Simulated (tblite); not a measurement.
## Geometry relaxation, with input and output: C$_{4}$H$_{12}$FSi$_{2}$ (part 1 of 2)

C$_{4}$H$_{12}$FSi$_{2}$, multiplicity 2, computed with GFN2-xTB geometry optimisation, gas phase (tblite 0.8.0).

It belongs to a series of runs on one base structure; here: H removed from sp3 C.

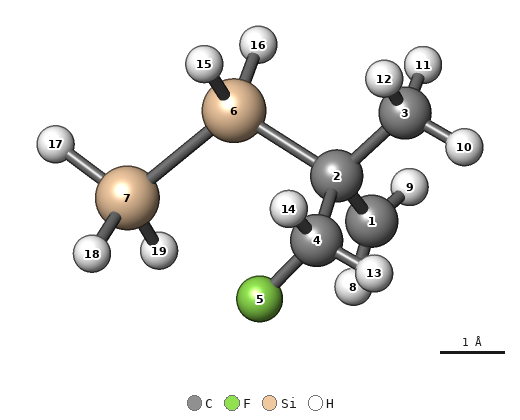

**Figure 1.** The input geometry (ball-and-stick view, seen at a tilt; atoms are numbered from 1 in the order of the input). Bond lengths as drawn: C–C 1.52 to 1.55 Å, C–F 1.35 Å, C–H 1.09 to 1.11 Å, C–Si 1.96 Å, H–Si 1.48 to 1.50 Å and Si–Si 2.31 Å.

Input file
```
{"job": {"kind": "relax", "xc": "GFN2-xTB", "basis": "xTB"}, "charge": 0, "multiplicity": 2}
C     -0.460400    -0.796200    -1.533100
C     -0.720000    -0.069700    -0.227300
C     -2.082000    -0.536700     0.328700
C     -0.786300     1.461700    -0.449200
F      0.371800     1.898200    -0.990600
Si     0.675100    -0.520200     1.080200
Si     2.774300     0.096800     0.342500
H      0.092500    -0.302400    -2.326100
H     -0.722100    -1.844500    -1.652800
H     -2.897600    -0.308600    -0.383700
H     -2.119600    -1.615500     0.512700
H     -2.343400    -0.032600     1.269300
H     -1.602600     1.722800    -1.116100
H     -0.933000     2.002500     0.492700
H      0.339400     0.169800     2.367000
H      0.619200    -1.987500     1.342900
H      3.807700    -0.424200     1.286100
H      2.922100     1.567100     0.302800
H      3.055200    -0.471400    -0.994300
```

The first line tells a small driver script what to run in tblite; the rest is the geometry in Å.

Hardware: 1 CPU thread, shared host.

Launched with:
```bash
OMP_NUM_THREADS=1 python <driver script> task.json out
```

The program's output
```
step      E/eV     max force
  0    -619.76744    1.519
  1    -619.85019    0.695
  2    -619.89070    0.324
  3    -619.90275    0.312
  4    -619.91779    0.321
  5    -619.92774    0.252
  6    -619.93599    0.168
  7    -619.94149    0.178
  8    -619.94618    0.200
  9    -619.94999    0.136
 10    -619.95310    0.132
 11    -619.95592    0.133
 12    -619.95882    0.183
 13    -619.96138    0.161
 14    -619.96322    0.098
 15    -619.96431    0.076
 16    -619.96506    0.094
 17    -619.96586    0.121
 18    -619.96677    0.102
 19    -619.96762    0.077
 20    -619.96833    0.071
 21    -619.96900    0.073
 22    -619.96976    0.090
 23    -619.97058    0.071
 24    -619.97126    0.054
 25    -619.97172    0.049
 26    -619.97207    0.051
 27    -619.97241    0.044
 28    -619.97272    0.039
 29    -619.97299    0.033
 30    -619.97325    0.050
 31    -619.97356    0.054
 32    -619.97389    0.050
 33    -619.97418    0.049
 34    -619.97441    0.030
 35    -619.97461    0.032
 36    -619.97482    0.041
 37    -619.97504    0.044
 38    -619.97524    0.033
 39    -619.97540    0.032
 40    -619.97556    0.029
 41    -619.97571    0.035
 42    -619.97583    0.026
 43    -619.97590    0.018
 44    -619.97594    0.015
 45    -619.97597    0.021
 46    -619.97603    0.025
 47    -619.97609    0.020
 48    -619.97615    0.017
 49    -619.97620    0.016
 50    -619.97624    0.019
 51    -619.97630    0.025
 52    -619.97640    0.028
 53    -619.97654    0.032
 54    -619.97667    0.023
 55    -619.97677    0.021
 56    -619.97686    0.021
 57    -619.97695    0.025
 58    -619.97707    0.028
 59    -619.97719    0.030
 60    -619.97730    0.034
 61    -619.97741    0.031
 62    -619.97752    0.030
 63    -619.97763    0.032
 64    -619.97772    0.024
 65    -619.97780    0.021
 66    -619.97787    0.018
 67    -619.97793    0.023
 68    -619.97800    0.023
 69    -619.97809    0.022
 70    -619.97819    0.027
 71    -619.97828    0.019
 72    -619.97834    0.017
 73    -619.97840    0.019
 74    -619.97850    0.025
 75    -619.97863    0.032
 76    -619.97878    0.030
 77    -619.97890    0.022
 78    -619.97898    0.021
 79    -619.97904    0.024
 80    -619.97912    0.025
 81    -619.97922    0.022
 82    -619.97938    0.032
 83    -619.97949    0.041
 84    -619.97967    0.037
 85    -619.97980    0.024
 86    -619.97989    0.022
 87    -619.97996    0.025
 88    -619.98005    0.037
 89    -619.98014    0.036
 90    -619.98024    0.021
 91    -619.98030    0.014
 92    -619.98033    0.014
 93    -619.98037    0.019
 94    -619.98043    0.019
 95    -619.98048    0.015
 96    -619.98052    0.013
 97    -619.98055    0.013
 98    -619.98058    0.014
 99    -619.98062    0.011
100    -619.98064    0.013
101    -619.98067    0.013
102    -619.98070    0.014
103    -619.98074    0.019
104    -619.98079    0.016
105    -619.98082    0.010
106    -619.98083    0.009
```

Trajectory as extended XYZ (Å, eV, eV/Å), 25 of the 107 frames kept, from step=0 to step=106
```
19
Properties=species:S:1:pos:R:3:forces:R:3 step=0 energy=-619.76744
C    -0.4604   -0.7962   -1.5331    0.0960   0.6420   1.0580
C    -0.7200   -0.0697   -0.2273   -0.6370  -0.7910  -1.1290
C    -2.0820   -0.5367    0.3287   -0.4700   0.1510   0.0230
C    -0.7863    1.4617   -0.4492   -0.2070  -0.9820   0.5740
F     0.3718    1.8982   -0.9906    0.5470   0.3880  -0.3280
Si    0.6751   -0.5202    1.0802    0.2140  -0.0420   0.1120
Si    2.7743    0.0968    0.3425    0.1990   0.0750  -0.0210
H     0.0925   -0.3024   -2.3261   -0.1990  -0.2130   0.3690
H    -0.7221   -1.8445   -1.6528    0.1040   0.5580   0.1670
H    -2.8976   -0.3086   -0.3837    0.4240  -0.0570   0.2090
H    -2.1196   -1.6155    0.5127    0.2360   0.2730  -0.0890
H    -2.3434   -0.0326    1.2693    0.2440  -0.0950  -0.2200
H    -1.6026    1.7228   -1.1161   -0.1440   0.0330  -0.3420
H    -0.9330    2.0025    0.4927    0.0770  -0.0830   0.1000
H     0.3394    0.1698    2.3670   -0.1030  -0.2320  -0.3210
H     0.6192   -1.9875    1.3429   -0.2170   0.3840  -0.0820
H     3.8077   -0.4242    1.2861   -0.2740   0.1510  -0.3040
H     2.9221    1.5671    0.3028    0.0750  -0.3150  -0.0280
H     3.0552   -0.4714   -0.9943    0.0370   0.1520   0.2500
19
Properties=species:S:1:pos:R:3:forces:R:3 step=4 energy=-619.91779
C    -0.4471   -0.7798   -1.4922    0.0440   0.0210   0.1160
C    -0.7579   -0.0928   -0.2525    0.2350   0.1460   0.1630
C    -2.0976   -0.5364    0.3286   -0.0180   0.0210   0.0010
C    -0.7897    1.4257   -0.4433   -0.0170   0.0750  -0.0010
F     0.3769    1.9056   -0.9946    0.0070  -0.0990   0.0210
Si    0.6891   -0.5164    1.0725   -0.1070   0.0720  -0.1780
Si    2.7780    0.1011    0.3385   -0.0780   0.0130  -0.0370
H     0.0827   -0.3085   -2.2916    0.1440   0.1740   0.0090
H    -0.7168   -1.8024   -1.6326   -0.0890  -0.2230   0.0740
H    -2.8895   -0.3081   -0.3822   -0.1030   0.0000  -0.0050
H    -2.1022   -1.6054    0.5077    0.0280  -0.0840   0.0070
H    -2.3216   -0.0304    1.2637    0.0520   0.0400   0.0480
H    -1.5946    1.7161   -1.1291   -0.0060  -0.0350  -0.0660
H    -0.9230    1.9759    0.4967    0.0080  -0.1660   0.0490
H     0.3244    0.1493    2.3408   -0.1230  -0.0540  -0.0540
H     0.5940   -1.9593    1.3360   -0.1680   0.0250  -0.0420
H     3.7906   -0.4142    1.2645    0.0290  -0.0180   0.0040
H     2.9324    1.5487    0.2995    0.0830   0.0850  -0.0290
H     3.0620   -0.4594   -0.9785    0.0790   0.0050  -0.0800
19
Properties=species:S:1:pos:R:3:forces:R:3 step=9 energy=-619.94999
C    -0.4203   -0.7871   -1.4673    0.0380  -0.0510  -0.0330
C    -0.7530   -0.0857   -0.2401   -0.1180   0.0050  -0.0640
C    -2.0968   -0.5335    0.3316    0.0210  -0.0150   0.0270
C    -0.7914    1.4234   -0.4444    0.0170   0.0070  -0.0230
F     0.3841    1.8898   -0.9904   -0.0550  -0.0030   0.0710
Si    0.6747   -0.5054    1.0412    0.1080  -0.0290   0.0780
Si    2.7726    0.1100    0.3239    0.0450   0.0210  -0.0460
H     0.1045   -0.2839   -2.2574    0.0340  -0.1010   0.0440
H    -0.7260   -1.8076   -1.6027    0.0640   0.0550  -0.0290
H    -2.8993   -0.3092   -0.3731    0.0200   0.0080   0.0460
H    -2.0897   -1.6060    0.5064   -0.0150   0.0180   0.0280
H    -2.3053   -0.0252    1.2702   -0.0310  -0.0230   0.0230
H    -1.5908    1.7055   -1.1446    0.0620   0.0210   0.0900
H    -0.9222    1.9395    0.5139   -0.0330   0.0710  -0.0890
H     0.2843    0.1300    2.3161   -0.0670   0.0320   0.0050
H     0.5371   -1.9406    1.3168   -0.0890  -0.0430  -0.0700
H     3.7842   -0.4136    1.2537   -0.0530  -0.0020  -0.0170
H     2.9581    1.5596    0.2896    0.0270  -0.0080  -0.0250
H     3.0853   -0.4508   -0.9919    0.0240   0.0370  -0.0140
19
Properties=species:S:1:pos:R:3:forces:R:3 step=13 energy=-619.96138
C    -0.4017   -0.7974   -1.4568   -0.0520   0.0610   0.0500
C    -0.7606   -0.0858   -0.2447    0.0990  -0.0140   0.1260
C    -2.0943   -0.5336    0.3403   -0.0500  -0.0110   0.0080
C    -0.7913    1.4218   -0.4430   -0.0250  -0.0050   0.0230
F     0.3874    1.8845   -0.9759    0.0480   0.0430  -0.0010
Si    0.6814   -0.5069    1.0411   -0.0580   0.0010  -0.0300
Si    2.7792    0.1193    0.3064   -0.0520  -0.0180   0.0210
H     0.1318   -0.2942   -2.2376    0.0780  -0.0720  -0.0310
H    -0.7168   -1.8109   -1.5984    0.0390  -0.0340  -0.0380
H    -2.9014   -0.3087   -0.3557   -0.0450   0.0120  -0.0250
H    -2.0888   -1.6045    0.5141    0.0010  -0.0430   0.0270
H    -2.3065   -0.0292    1.2802    0.0350   0.0010   0.0240
H    -1.5849    1.7107   -1.1389   -0.0430   0.0430  -0.0800
H    -0.9333    1.9455    0.5077   -0.0050   0.0260   0.0190
H     0.2492    0.1302    2.3070    0.0280  -0.0100  -0.0260
H     0.4878   -1.9445    1.2886    0.0050   0.0170  -0.0350
H     3.7714   -0.4164    1.2479   -0.0060  -0.0090  -0.0030
H     2.9779    1.5680    0.2776    0.0040  -0.0210  -0.0220
H     3.1037   -0.4386   -1.0080    0.0000   0.0340  -0.0070
19
Properties=species:S:1:pos:R:3:forces:R:3 step=18 energy=-619.96677
C    -0.4028   -0.7956   -1.4510    0.0030  -0.0120  -0.0270
C    -0.7605   -0.0839   -0.2360   -0.0540   0.0500  -0.0710
C    -2.0974   -0.5357    0.3463    0.0160   0.0130  -0.0020
C    -0.7949    1.4267   -0.4411   -0.0040   0.0130  -0.0190
F     0.3915    1.8898   -0.9660   -0.0540  -0.0070   0.0360
Si    0.6739   -0.5083    1.0369    0.0360   0.0100  -0.0220
Si    2.7716    0.1184    0.3033    0.0120  -0.0040  -0.0080
H     0.1610   -0.3167   -2.2273    0.0450   0.0150   0.0410
H    -0.7024   -1.8140   -1.6002   -0.0090  -0.0090   0.0460
H    -2.9059   -0.3078   -0.3487   -0.0070  -0.0040   0.0150
H    -2.0907   -1.6078    0.5223    0.0010   0.0100  -0.0100
H    -2.3015   -0.0329    1.2891   -0.0030   0.0040   0.0100
H    -1.5831    1.7168   -1.1493    0.0530  -0.0140   0.0270
H    -0.9413    1.9559    0.5085   -0.0160  -0.0210  -0.0490
H     0.2437    0.1286    2.3001    0.0240  -0.0010   0.0280
H     0.4709   -1.9448    1.2684    0.0190  -0.0250  -0.0030
H     3.7634   -0.4206    1.2448   -0.0210  -0.0080  -0.0090
H     2.9853    1.5653    0.2673   -0.0200  -0.0230   0.0030
H     3.1094   -0.4243   -1.0157   -0.0240   0.0130   0.0160
19
Properties=species:S:1:pos:R:3:forces:R:3 step=22 energy=-619.96976
C    -0.4041   -0.7953   -1.4517    0.0000   0.0080   0.0110
C    -0.7696   -0.0770   -0.2439    0.0470  -0.0560   0.0530
C    -2.0980   -0.5333    0.3500   -0.0240   0.0050  -0.0100
C    -0.7997    1.4317   -0.4430   -0.0020  -0.0280  -0.0140
F     0.3897    1.8949   -0.9536    0.0500   0.0210  -0.0090
Si    0.6694   -0.5077    1.0271    0.0020  -0.0140   0.0270
Si    2.7666    0.1161    0.3005    0.0100   0.0080  -0.0100
H     0.1970   -0.3291   -2.2073    0.0210   0.0020   0.0170
H    -0.6942   -1.8184   -1.5875   -0.0070   0.0050   0.0150
H    -2.9119   -0.3084   -0.3386   -0.0390   0.0160   0.0080
H    -2.0906   -1.6059    0.5245    0.0230   0.0100  -0.0170
H    -2.2966   -0.0347    1.2966    0.0010   0.0130  -0.0160
H    -1.5756    1.7197   -1.1593   -0.0560   0.0410  -0.0350
H    -0.9537    1.9588    0.5045   -0.0450  -0.0060   0.0000
H     0.2494    0.1244    2.2993    0.0240  -0.0190  -0.0100
H     0.4657   -1.9473    1.2523    0.0190   0.0140  -0.0050
H     3.7539   -0.4272    1.2411    0.0020  -0.0200   0.0080
H     2.9853    1.5595    0.2607   -0.0150   0.0340   0.0230
H     3.1074   -0.4114   -1.0201   -0.0100  -0.0320  -0.0350
19
Properties=species:S:1:pos:R:3:forces:R:3 step=26 energy=-619.97207
C    -0.4054   -0.7946   -1.4514    0.0210  -0.0090   0.0370
C    -0.7711   -0.0764   -0.2440   -0.0240   0.0440  -0.0090
C    -2.1013   -0.5301    0.3499    0.0120   0.0020  -0.0010
C    -0.8037    1.4328   -0.4487   -0.0080   0.0260   0.0030
F     0.3923    1.9013   -0.9444   -0.0270  -0.0110   0.0080
Si    0.6701   -0.5092    1.0248    0.0110   0.0080  -0.0100
Si    2.7659    0.1156    0.2962    0.0070   0.0060  -0.0170
H     0.2262   -0.3376   -2.1886   -0.0140  -0.0250   0.0140
H    -0.6901   -1.8207   -1.5753    0.0070   0.0060  -0.0280
H    -2.9233   -0.3054   -0.3303    0.0190   0.0130  -0.0030
H    -2.0869   -1.6026    0.5218   -0.0120  -0.0050  -0.0040
H    -2.2938   -0.0329    1.2984   -0.0040   0.0040  -0.0060
H    -1.5764    1.7271   -1.1705    0.0280  -0.0300  -0.0050
H    -0.9721    1.9582    0.4978   -0.0170  -0.0010   0.0000
H     0.2614    0.1178    2.3003   -0.0010  -0.0080   0.0170
H     0.4702   -1.9490    1.2419    0.0070  -0.0100   0.0050
H     3.7472   -0.4364    1.2397    0.0020  -0.0040  -0.0160
H     2.9797    1.5608    0.2626   -0.0030   0.0090   0.0220
H     3.1013   -0.4096   -1.0285   -0.0040  -0.0180  -0.0050
19
Properties=species:S:1:pos:R:3:forces:R:3 step=31 energy=-619.97356
C    -0.3958   -0.7982   -1.4387    0.0240  -0.0130  -0.0070
C    -0.7752   -0.0700   -0.2421    0.0200  -0.0470   0.0180
C    -2.1026   -0.5266    0.3509   -0.0090   0.0020   0.0050
C    -0.8100    1.4370   -0.4505    0.0030  -0.0210  -0.0020
F     0.3892    1.9054   -0.9348    0.0200   0.0240   0.0090
Si    0.6723   -0.5078    1.0194   -0.0170  -0.0070   0.0270
Si    2.7669    0.1177    0.2873   -0.0250  -0.0070   0.0110
H     0.2454   -0.3493   -2.1712    0.0060   0.0180  -0.0100
H    -0.6870   -1.8209   -1.5736   -0.0170   0.0040   0.0140
H    -2.9258   -0.2983   -0.3264    0.0110   0.0070  -0.0140
H    -2.0879   -1.6001    0.5183   -0.0140   0.0130   0.0030
H    -2.2933   -0.0304    1.3000   -0.0110  -0.0090   0.0110
H    -1.5718    1.7244   -1.1842   -0.0230  -0.0040  -0.0170
H    -0.9922    1.9603    0.4940   -0.0120   0.0250  -0.0040
H     0.2684    0.1088    2.3046    0.0100  -0.0140  -0.0150
H     0.4732   -1.9501    1.2339    0.0070   0.0250  -0.0050
H     3.7427   -0.4436    1.2306    0.0140   0.0000  -0.0160
H     2.9766    1.5640    0.2708    0.0100  -0.0060  -0.0020
H     3.0971   -0.4131   -1.0365    0.0040   0.0090  -0.0050
19
Properties=species:S:1:pos:R:3:forces:R:3 step=35 energy=-619.97461
C    -0.3826   -0.8037   -1.4295   -0.0070   0.0130   0.0140
C    -0.7736   -0.0712   -0.2374   -0.0020   0.0310  -0.0050
C    -2.1044   -0.5235    0.3520    0.0090  -0.0060  -0.0120
C    -0.8138    1.4364   -0.4518    0.0090   0.0120  -0.0110
F     0.3876    1.9125   -0.9253    0.0010  -0.0020   0.0060
Si    0.6725   -0.5071    1.0200    0.0060  -0.0030   0.0040
Si    2.7634    0.1175    0.2832    0.0090  -0.0050   0.0050
H     0.2557   -0.3522   -2.1639   -0.0120   0.0010   0.0130
H    -0.6904   -1.8208   -1.5720   -0.0020   0.0110   0.0090
H    -2.9229   -0.2907   -0.3295    0.0010   0.0080   0.0000
H    -2.0942   -1.5969    0.5165   -0.0140  -0.0120   0.0060
H    -2.2968   -0.0304    1.3031   -0.0020  -0.0050  -0.0180
H    -1.5707    1.7176   -1.1951    0.0070  -0.0230   0.0080
H    -1.0082    1.9671    0.4875   -0.0120  -0.0210  -0.0210
H     0.2753    0.1007    2.3085   -0.0060   0.0120   0.0200
H     0.4791   -1.9480    1.2302   -0.0040  -0.0260   0.0030
H     3.7440   -0.4477    1.2185    0.0140  -0.0060  -0.0020
H     2.9764    1.5635    0.2777    0.0090  -0.0070  -0.0160
H     3.0938   -0.4140   -1.0409   -0.0050   0.0260  -0.0030
19
Properties=species:S:1:pos:R:3:forces:R:3 step=40 energy=-619.97556
C    -0.3715   -0.8056   -1.4163   -0.0060  -0.0040  -0.0100
C    -0.7723   -0.0676   -0.2319   -0.0030  -0.0230   0.0090
C    -2.1054   -0.5215    0.3505   -0.0100   0.0060   0.0070
C    -0.8163    1.4375   -0.4557   -0.0100  -0.0090   0.0120
F     0.3878    1.9204   -0.9134   -0.0070  -0.0060  -0.0030
Si    0.6731   -0.5086    1.0229    0.0030  -0.0090   0.0270
Si    2.7631    0.1159    0.2806    0.0000  -0.0020   0.0060
H     0.2676   -0.3554   -2.1501   -0.0020   0.0030  -0.0030
H    -0.6933   -1.8171   -1.5645    0.0050  -0.0040   0.0020
H    -2.9210   -0.2809   -0.3319    0.0000  -0.0070  -0.0080
H    -2.1035   -1.5956    0.5147    0.0120   0.0100  -0.0210
H    -2.3004   -0.0313    1.3019   -0.0040   0.0110   0.0080
H    -1.5674    1.7054   -1.2087    0.0130   0.0030  -0.0230
H    -1.0306    1.9693    0.4769   -0.0040   0.0140   0.0200
H     0.2803    0.0952    2.3175    0.0030  -0.0060  -0.0120
H     0.4814   -1.9528    1.2250   -0.0050   0.0120   0.0060
H     3.7495   -0.4553    1.2053    0.0140  -0.0100   0.0070
H     2.9801    1.5606    0.2776    0.0070   0.0090  -0.0060
H     3.0889   -0.4035   -1.0486   -0.0060   0.0110  -0.0160
19
Properties=species:S:1:pos:R:3:forces:R:3 step=44 energy=-619.97594
C    -0.3702   -0.8059   -1.4135   -0.0080   0.0000  -0.0010
C    -0.7715   -0.0686   -0.2285   -0.0010   0.0070  -0.0040
C    -2.1069   -0.5202    0.3504    0.0030   0.0000  -0.0010
C    -0.8181    1.4365   -0.4550    0.0040   0.0010  -0.0020
F     0.3863    1.9213   -0.9102    0.0080  -0.0050   0.0120
Si    0.6746   -0.5101    1.0276    0.0010   0.0070  -0.0100
Si    2.7647    0.1149    0.2814    0.0000   0.0020  -0.0020
H     0.2681   -0.3547   -2.1476   -0.0050  -0.0020   0.0020
H    -0.6939   -1.8166   -1.5624    0.0090  -0.0070  -0.0030
H    -2.9198   -0.2787   -0.3351    0.0010   0.0000   0.0010
H    -2.1054   -1.5945    0.5106    0.0020  -0.0010   0.0010
H    -2.3031   -0.0299    1.3017   -0.0070  -0.0040  -0.0010
H    -1.5635    1.7004   -1.2156    0.0010  -0.0010   0.0070
H    -1.0378    1.9714    0.4756   -0.0010  -0.0020  -0.0090
H     0.2818    0.0940    2.3209    0.0000  -0.0030   0.0000
H     0.4817   -1.9543    1.2264   -0.0040   0.0070   0.0110
H     3.7550   -0.4591    1.2018    0.0000  -0.0020  -0.0070
H     2.9829    1.5601    0.2760    0.0040  -0.0010   0.0060
H     3.0854   -0.3968   -1.0529   -0.0080   0.0040   0.0000
19
Properties=species:S:1:pos:R:3:forces:R:3 step=49 energy=-619.97620
C    -0.3714   -0.8068   -1.4114    0.0050   0.0010  -0.0030
C    -0.7721   -0.0680   -0.2269   -0.0030  -0.0070  -0.0010
C    -2.1080   -0.5190    0.3503   -0.0050  -0.0070  -0.0020
C    -0.8183    1.4362   -0.4556    0.0010   0.0000   0.0010
F     0.3898    1.9208   -0.9008    0.0040   0.0040  -0.0020
Si    0.6754   -0.5085    1.0272   -0.0030  -0.0020   0.0090
Si    2.7656    0.1153    0.2803   -0.0040   0.0030  -0.0040
H     0.2701   -0.3563   -2.1428    0.0010   0.0030  -0.0090
H    -0.6894   -1.8196   -1.5601    0.0010   0.0020   0.0100
H    -2.9192   -0.2765   -0.3368   -0.0040  -0.0020  -0.0020
H    -2.1057   -1.5936    0.5077   -0.0050  -0.0050   0.0080
H    -2.3081   -0.0305    1.3018    0.0060  -0.0040  -0.0010
H    -1.5594    1.6971   -1.2209    0.0080   0.0090  -0.0110
H    -1.0465    1.9729    0.4714    0.0010  -0.0030   0.0100
H     0.2838    0.0909    2.3229   -0.0010   0.0120   0.0000
H     0.4794   -1.9515    1.2310    0.0000  -0.0010   0.0010
H     3.7587   -0.4641    1.1942   -0.0030  -0.0030  -0.0080
H     2.9871    1.5598    0.2784    0.0030   0.0040   0.0110
H     3.0784   -0.3895   -1.0582   -0.0030  -0.0020  -0.0050
```

Time and hardware: the GFN2-xTB geometry optimisation behind this (19 atoms in its input) needed 0.85 s (wall time) on one thread of Arm Neoverse V1, with a peak memory of 0.18 GiB. The machine was shared with other jobs, which can slow a run.
